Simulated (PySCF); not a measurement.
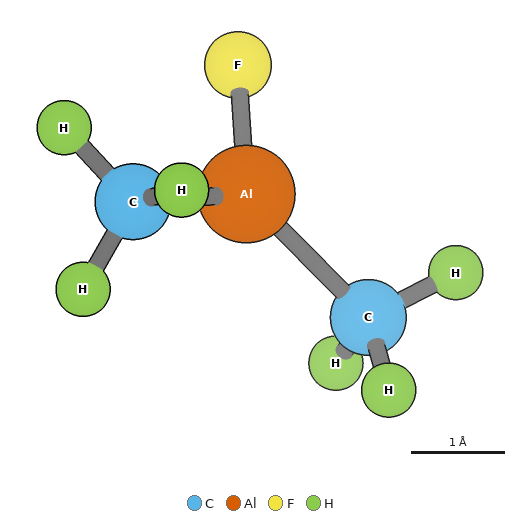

The starting structure (ball-and-stick view, seen at a tilt). Sticks mark near contacts. Bond lengths as drawn: Al–C 1.99 Å, Al–F 1.66 Å and C–H 1.09 Å.

**Geometry relaxation of C2H6AlF**

System: C2H6AlF.
Method: PBE0-D3(BJ)/def2-SVPD geometry optimisation, gas phase (PySCF 2.14.0).

**Input**
```
{"job": {"xc": "PBE0", "basis": "def2-SVPD", "d3": "d3bj", "grid": 2, "kind": "geom"}, "charge": 0, "multiplicity": 1}
C      0.516954     1.105902    -1.348553
Al     0.038448    -0.518865    -0.305713
C     -0.545385    -0.695339     1.587020
F      0.140618    -1.949407    -1.140899
H      1.490178     1.514908    -1.065133
H      0.570369     0.866433    -2.415284
H     -0.203377     1.917961    -1.228516
H     -0.370667     0.204653     2.178843
H     -0.024106    -1.522393     2.079225
H     -1.613030    -0.923853     1.659011
```

The first line tells a small driver script what to run in PySCF; the rest is the geometry in Å.

Machine: 1 CPU thread, shared host.

Command:
```bash
OMP_NUM_THREADS=1 python <driver script> task.json out
```

**What the program printed**
```
step   0  E = -421.67968007  max force = 0.020474
step   1  E = -421.68130396  max force = 0.002575
step   2  E = -421.68150283  max force = 0.002100
step   3  E = -421.68160723  max force = 0.001114
step   4  E = -421.68162701  max force = 0.000542
step   5  E = -421.68162877  max force = 0.000142
optimisation converged
```

**Trajectory as extended XYZ (Å, eV, eV/Å), 6 frames, from step=0 to step=5**
```
10
Properties=species:S:1:pos:R:3:forces:R:3 step=0 energy=-11474.48855
C     0.5170    1.1059   -1.3485   -0.2138  -0.6801   0.3243
Al    0.0384   -0.5189   -0.3057   -0.0788   1.0528   0.6353
C    -0.5454   -0.6953    1.5870    0.2699   0.0919  -0.7162
F     0.1406   -1.9494   -1.1409    0.0502  -0.7071  -0.4164
H     1.4902    1.5149   -1.0651    0.2868   0.0672   0.1469
H     0.5704    0.8664   -2.4153    0.0027  -0.0823  -0.2008
H    -0.2034    1.9180   -1.2285   -0.2465   0.2130   0.0913
H    -0.3707    0.2046    2.1788    0.0640   0.2966   0.1380
H    -0.0241   -1.5224    2.0792    0.1463  -0.1976   0.0562
H    -1.6130   -0.9238    1.6590   -0.2808  -0.0545  -0.0585
10
Properties=species:S:1:pos:R:3:forces:R:3 step=1 energy=-11474.53274
C     0.0881    1.0682   -1.3789    0.1281   0.0219  -0.0937
Al    0.0384   -0.5661   -0.3280    0.0052  -0.0354  -0.0423
C    -0.1142   -0.6578    1.6075   -0.1149  -0.0868   0.0532
F     0.1390   -2.0348   -1.1669   -0.0100   0.1324   0.0953
H     1.0476    1.5783   -1.1751   -0.0409   0.0256  -0.0239
H     0.0481    0.8827   -2.4627   -0.0088  -0.0127   0.0107
H    -0.7010    1.7956   -1.1303   -0.0153  -0.0616   0.0632
H     0.0959    0.2954    2.1168    0.0127   0.0087  -0.0621
H     0.5157   -1.4370    2.0641    0.0073   0.0014  -0.0459
H    -1.1581   -0.9255    1.8539    0.0366   0.0066   0.0455
10
Properties=species:S:1:pos:R:3:forces:R:3 step=2 energy=-11474.53815
C     0.0955    1.0714   -1.3896    0.1080   0.0214  -0.0192
Al    0.0387   -0.5502   -0.3190    0.0046  -0.0318  -0.0356
C    -0.1208   -0.6651    1.6145   -0.1045  -0.0199   0.0215
F     0.1383   -2.0172   -1.1526   -0.0019   0.0226   0.0258
H     1.0493    1.5937   -1.1948   -0.0261   0.0244  -0.0193
H     0.0503    0.8740   -2.4709   -0.0167  -0.0180   0.0147
H    -0.7005    1.7895   -1.1381   -0.0254  -0.0195   0.0317
H     0.0966    0.2853    2.1247    0.0147   0.0120  -0.0102
H     0.5136   -1.4487    2.0560    0.0233   0.0005  -0.0350
H    -1.1616   -0.9334    1.8701    0.0241   0.0083   0.0256
10
Properties=species:S:1:pos:R:3:forces:R:3 step=3 energy=-11474.54099
C     0.1056    1.0721   -1.3925    0.0573   0.0085   0.0310
Al    0.0405   -0.5466   -0.3172    0.0012   0.0088  -0.0017
C    -0.1304   -0.6663    1.6156   -0.0564   0.0235  -0.0077
F     0.1392   -2.0141   -1.1446    0.0031  -0.0416  -0.0196
H     1.0508    1.6113   -1.2077   -0.0102   0.0083  -0.0105
H     0.0504    0.8672   -2.4713   -0.0163  -0.0037  -0.0054
H    -0.7013    1.7752   -1.1313   -0.0189   0.0002  -0.0022
H     0.0984    0.2843    2.1210    0.0115  -0.0003   0.0112
H     0.5126   -1.4509    2.0420    0.0213  -0.0044  -0.0036
H    -1.1664   -0.9331    1.8864    0.0074   0.0008   0.0085
10
Properties=species:S:1:pos:R:3:forces:R:3 step=4 energy=-11474.54153
C     0.1106    1.0715   -1.3915    0.0173  -0.0053   0.0207
Al    0.0420   -0.5494   -0.3188   -0.0008   0.0174   0.0101
C    -0.1352   -0.6642    1.6145   -0.0151   0.0153  -0.0139
F     0.1405   -2.0188   -1.1437    0.0026  -0.0278  -0.0150
H     1.0514    1.6189   -1.2114   -0.0018   0.0008  -0.0041
H     0.0490    0.8661   -2.4699   -0.0075   0.0036  -0.0051
H    -0.7023    1.7667   -1.1258   -0.0075   0.0020  -0.0072
H     0.0999    0.2866    2.1170    0.0049  -0.0022   0.0078
H     0.5124   -1.4480    2.0366    0.0066  -0.0011   0.0050
H    -1.1688   -0.9302    1.8934    0.0013  -0.0025   0.0017
10
Properties=species:S:1:pos:R:3:forces:R:3 step=5 energy=-11474.54158
C     0.1116    1.0705   -1.3909    0.0023  -0.0051   0.0050
Al    0.0427   -0.5511   -0.3193   -0.0004   0.0071   0.0048
C    -0.1362   -0.6625    1.6140   -0.0007   0.0044  -0.0062
F     0.1413   -2.0217   -1.1436    0.0012  -0.0073  -0.0034
H     1.0514    1.6198   -1.2124    0.0000   0.0000  -0.0014
H     0.0478    0.8660   -2.4696   -0.0018   0.0024  -0.0018
H    -0.7029    1.7641   -1.1249   -0.0016   0.0004  -0.0027
H     0.1002    0.2883    2.1160    0.0005  -0.0008   0.0023
H     0.5126   -1.4455    2.0365    0.0005   0.0004   0.0031
H    -1.1691   -0.9287    1.8947    0.0000  -0.0016   0.0003
```

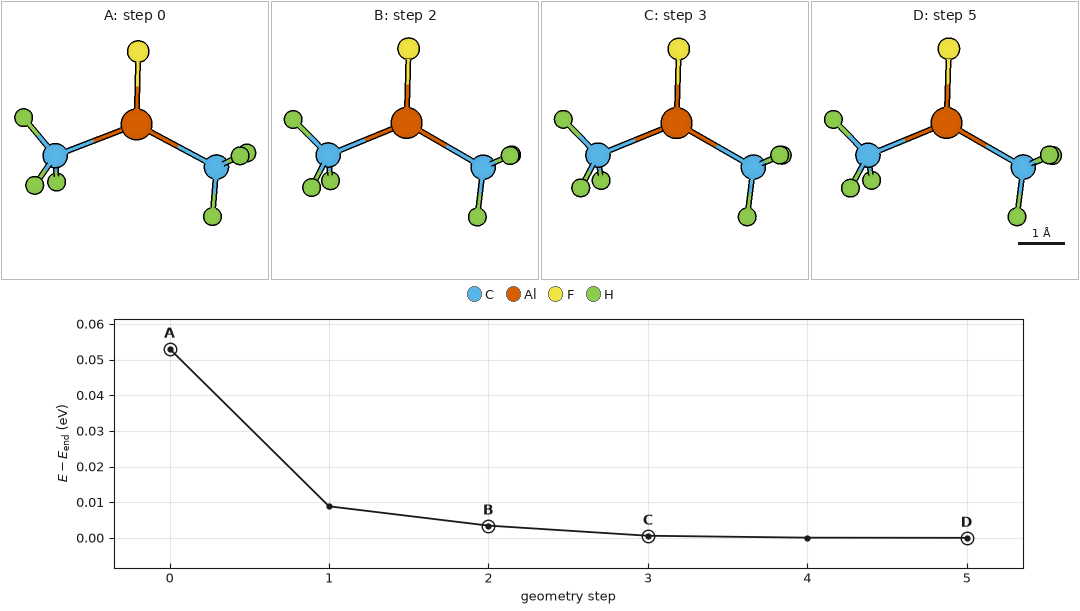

Frames of the relaxation (ball-and-stick view, seen at a tilt) above the curves, on which the letters mark them (steps are counted from 0).

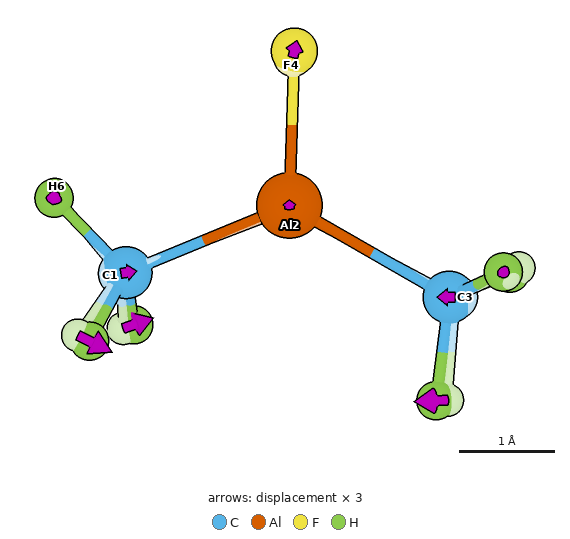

Start (faint) and end (solid) with the displacements as pink arrows, magnified 3 times (ball-and-stick view, seen at a tilt). The two geometries are laid on each other by the best rigid fit. The energy falls by 0.053 eV in 5 geometry steps. The largest force component goes from 1.1 to 0.0073 eV/Å. The atom that moves furthest after the best rigid fit is H5 (0.14 Å). By element the largest moves are H 0.14 Å, C 0.07 Å, F 0.07 Å, Al 0.03 Å. Among the contacts that change: Al2–C3 1.989 → 1.945 Å, Al2–F4 1.660 → 1.689 Å, C1–H5 1.093 → 1.103 Å. Among the angles that change: C1–Al2–C3 130.0° → 126.8°, Al2–C1–H6 110.1° → 112.5°. (Atoms are counted from 1 in the order of the input.)

**Results in brief**

```tsv
quantity	value
outcome	converged
total energy	−421.681629 hartree
dipole moment	2.18 D
point group	C1
wall time	36 s
peak memory	0.55 GiB
```

Hardware used: one thread of Arm Neoverse V1. The machine was shared with other jobs.
